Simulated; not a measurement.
A series of calculations on C$_{2}$H$_{10}$BNSSi

Part 1: Relaxation

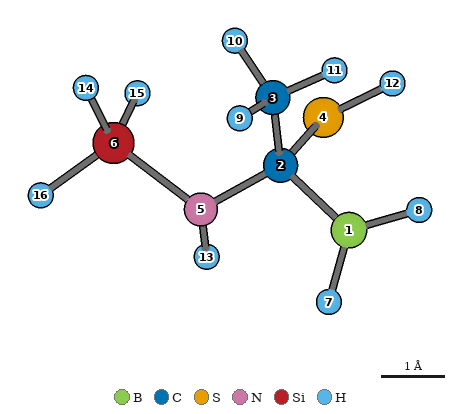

C2H10BNSSi, before the relaxation. Style: ball-and-stick. Shown at a tilt.

The run was meant to prepare an end point of a later path (torsion) calculation, from a guessed geometry; whether the relaxed structure still is that end point isn't judged here.

The calculation used RKS PBE/STO-3G.

The input:
```yaml
crystal:
  periodic: [false, false, false]
  atoms:
    - { symbol: B, position_ang: [-0.215, -0.8961, -1.9144] }
    - { symbol: C, position_ang: [0.0712, -0.0891, -0.5574] }
    - { symbol: C, position_ang: [1.0479, -0.9445, 0.221] }
    - { symbol: S, position_ang: [0.8997, 1.5397, -1.0029] }
    - { symbol: "N", position_ang: [-1.1883, 0.0922, 0.1696] }
    - { symbol: Si, position_ang: [-1.0301, 0.9136, 1.8017] }
    - { symbol: H, position_ang: [-1.3448, -1.1739, -2.1744] }
    - { symbol: H, position_ang: [0.6365, -1.0865, -2.7018] }
    - { symbol: H, position_ang: [0.5965, -1.8568, 0.6469] }
    - { symbol: H, position_ang: [1.4859, -0.3851, 1.1277] }
    - { symbol: H, position_ang: [1.9407, -1.23, -0.3757] }
    - { symbol: H, position_ang: [1.9747, 0.9745, -1.6089] }
    - { symbol: H, position_ang: [-1.8738, 0.7428, -0.388] }
    - { symbol: H, position_ang: [-0.3801, 0.0057, 2.7632] }
    - { symbol: H, position_ang: [-0.2797, 2.1408, 1.6918] }
    - { symbol: H, position_ang: [-2.3642, 1.23, 2.3457] }
basis:
  gaussian: { orbitals: STO-3G }
hamiltonian:
  xc: pbe
relax:
  f_tol: 0.015
  max_steps: 40
```

Launched with:
```bash
dft run input.yaml --threads 1 --pin off --max-ram 2048MiB --backend cpu --events-out ev --progress --plain --runs-dir out
```

Where does the relaxation end?

S4 moves most after the best rigid fit: 0.93 Å. Largest moves by element: S 0.93 Å, H 0.90 Å, B 0.41 Å, C 0.26 Å, Si 0.18 Å, N 0.16 Å. Some distances before and after: B1–S4 2.830 → 1.948 Å, C2–S4 1.881 → 2.193 Å, C2–N5 1.466 → 1.401 Å, N5–Si6 1.834 → 1.785 Å. Among the angles between lasting bonds that change: B1–C2–S4 108.3° → 59.5°, B1–C2–C3 105.4° → 124.0°, Si6–N5–H13 103.9° → 117.7°. Among other motions, torsion angles change about C2–S4 by about 30°. Over 16 geometry steps the energy falls by 210.4 kJ/mol. The largest force component goes from 2.8 to 0.014 eV/Å. The run took 76 s on 1 thread of Arm Neoverse V2, on a shared host, peak memory 0.18 GiB.

The structure at the end:

```xyz
16

B    -0.1625   -0.5084   -2.0371
C    -0.0350   -0.3055   -0.4739
C     1.1625   -0.8123    0.3708
S     0.7826    1.1854   -1.8594
N    -1.1080    0.1611    0.2962
Si   -1.0811    0.8297    1.9506
H    -1.2434   -0.3270   -2.4661
H     0.4915   -1.3450   -2.5376
H     0.8462   -1.7176    0.9281
H     1.5192   -0.0665    1.1105
H     2.0061   -1.0950   -0.2829
H     2.0458    0.6518   -1.8325
H    -1.9752    0.3082   -0.2753
H    -0.7226   -0.2139    2.9013
H    -0.1191    1.9216    2.0481
H    -2.4297    1.3108    2.2034
```

After the run, drawn alike:

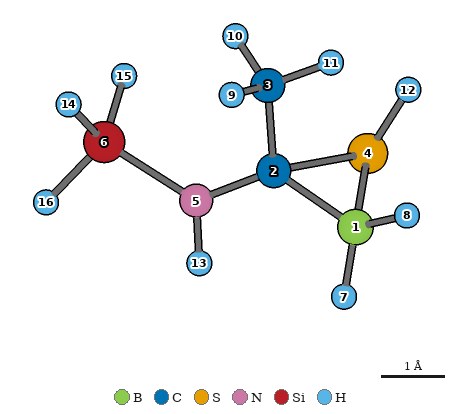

Limits of the set-up: STO-3G is a minimal basis, so the numbers are rough.

Part 2: Relaxation

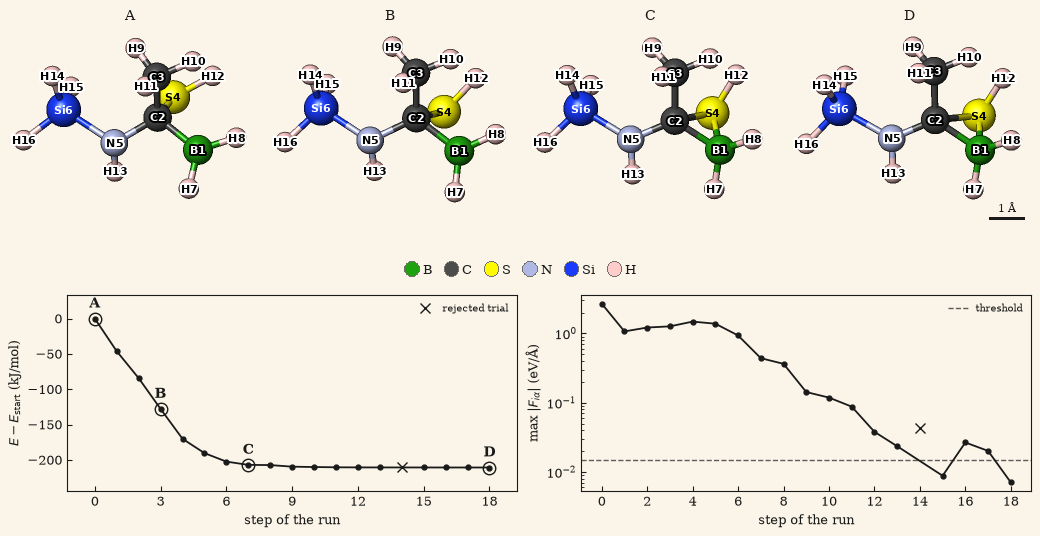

Frames of a relaxation of C$_{2}$H$_{10}$BNSSi, marked on the history of the run. The picture is a ball-and-stick view, seen at a tilt.

The run was meant to prepare an end point of a later path (torsion) calculation, from a guessed geometry; whether the relaxed structure still is that end point isn't judged here.

All numbers below come from RKS PBE/STO-3G.

The input:
```yaml
crystal:
  periodic: [false, false, false]
  atoms:
    - { symbol: B, position_ang: [-0.215, -0.8961, -1.9144] }
    - { symbol: C, position_ang: [0.0712, -0.0891, -0.5574] }
    - { symbol: C, position_ang: [1.0479, -0.9445, 0.221] }
    - { symbol: S, position_ang: [0.8997, 1.5397, -1.0029] }
    - { symbol: "N", position_ang: [-1.1883, 0.0922, 0.1696] }
    - { symbol: Si, position_ang: [-1.0301, 0.9136, 1.8017] }
    - { symbol: H, position_ang: [-1.3448, -1.1739, -2.1744] }
    - { symbol: H, position_ang: [0.6365, -1.0865, -2.7018] }
    - { symbol: H, position_ang: [1.50476, -0.42508, 1.08061] }
    - { symbol: H, position_ang: [1.94051, -1.2794, -0.4255] }
    - { symbol: H, position_ang: [0.59903, -1.89767, 0.57405] }
    - { symbol: H, position_ang: [1.9747, 0.9745, -1.6089] }
    - { symbol: H, position_ang: [-1.8738, 0.7428, -0.388] }
    - { symbol: H, position_ang: [-0.3801, 0.0057, 2.7632] }
    - { symbol: H, position_ang: [-0.2797, 2.1408, 1.6918] }
    - { symbol: H, position_ang: [-2.3642, 1.23, 2.3457] }
basis:
  gaussian: { orbitals: STO-3G }
hamiltonian:
  xc: pbe
relax:
  f_tol: 0.015
  max_steps: 40
```

Command:
```bash
dft run input.yaml --threads 1 --pin off --max-ram 2048MiB --backend cpu --events-out ev --progress --plain --runs-dir out
```

**Describe the path.**

After 17 accepted moves (18 points after the start) the energy has fallen by 210.7 kJ/mol. The largest force component goes from 2.7 to 0.0071 eV/Å. The line search rejected the trial step at point 14 of the run, counted from 0. The forces were under the threshold at step 15 (counted from 0), but the run went on from there. The atom that moves furthest after the best rigid fit is S4 (0.94 Å). By element the largest moves are S 0.94 Å, H 0.91 Å, B 0.41 Å, C 0.26 Å, Si 0.18 Å, N 0.16 Å. Among the contacts that change: B1–S4 2.830 → 1.948 Å, C2–S4 1.881 → 2.193 Å, C2–N5 1.466 → 1.401 Å, N5–Si6 1.834 → 1.785 Å. Among the angles between lasting bonds that change: B1–C2–S4 108.3° → 59.6°, B1–C2–C3 105.4° → 123.9°, Si6–N5–H13 103.9° → 117.8°. Among other motions, torsion angles change about C2–S4 by about 30°. From step 0 to 3: S4 moves most (0.54 Å), energy −127.8 kJ/mol. From step 3 to 7: H7 moves most (0.50 Å), energy −79.2 kJ/mol. From step 7 to 18: H atoms move most (0.41 Å), energy −3.70 kJ/mol.

Limits of the set-up: STO-3G is a minimal basis, so the numbers are rough.

Part 3: Path

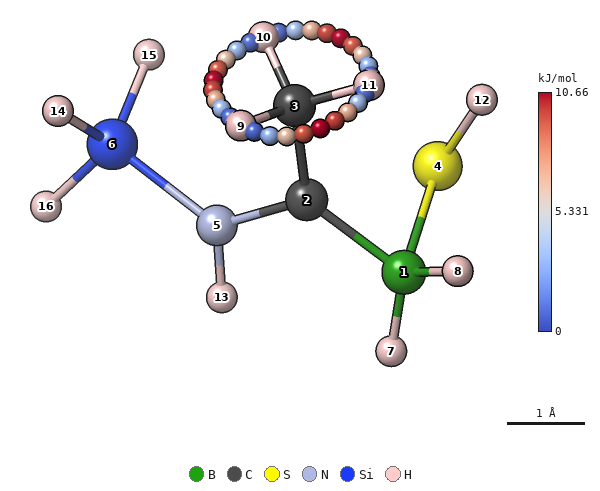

NEB run on C₂H₁₀BNSSi. Images are numbered from 0 (start) to 10 (end). The start is drawn whole; smaller spheres mark the moving atoms (H) in the later images, joined by lines and coloured by the energy of the image relative to the start. Style: ball-and-stick. Shown at a tilt.

Method: RKS PBE/STO-3G. Set-up: 9 movable images; climbing image; force threshold 0.05 eV/Å; iteration limit 30; starting path through a guess of the saddle point.

**Describe the path and its energy.**

The motion is a rotation about the C2–C3 bond by about 120°. No bond forms or breaks between the ends. Bond angles that change up to the highest image, for instance: C2–C3–H9 108.7° → 111.3°. The two ends have the same energy, and the highest point, image 5, lies 10.7 kJ/mol above the start. The band converged in 15 iterations, with a climbing image at the top. At the top, the vibrational analysis gives one imaginary mode (201i cm⁻¹), as a transition state must have.

Limits of the set-up: STO-3G is a minimal basis, so the numbers are rough.

Cost: 8.2 min on 1 thread of Arm Neoverse V2 (shared host), peak memory 0.11 GiB.
